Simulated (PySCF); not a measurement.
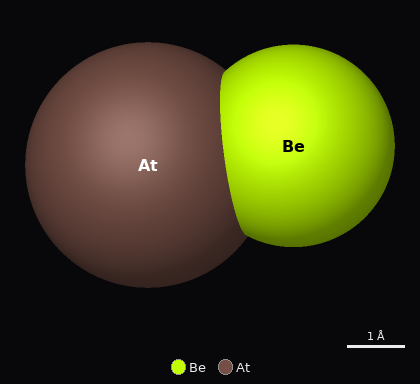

A diatomic species, drawn at its SCS-MP2/aug-cc-pVDZ(-PP) bond length. The species has charge −1 and is a spin singlet. Program: PySCF 2.14.0; Be aug-cc-pVDZ, At aug-cc-pVDZ-PP with ECP60; scalar-relativistic core potentials.

Give the equilibrium distance, the harmonic wavenumber and the dissociation energy to ground-configuration atoms with HSE06/aug-cc-pVDZ(-PP); M06/aug-cc-pVDZ(-PP); PBE/aug-cc-pVDZ(-PP); SCS-MP2/aug-cc-pVDZ(-PP).

The species is BeAt(-).

```csv
level,r_e (Å),ω_e (cm⁻¹),D_e (eV)
HSE06/aug-cc-pVDZ(-PP),2.613,273,0.82
M06/aug-cc-pVDZ(-PP),2.627,258,0.74
PBE/aug-cc-pVDZ(-PP),2.595,283,0.91
SCS-MP2/aug-cc-pVDZ(-PP),2.613,258,0.59
```
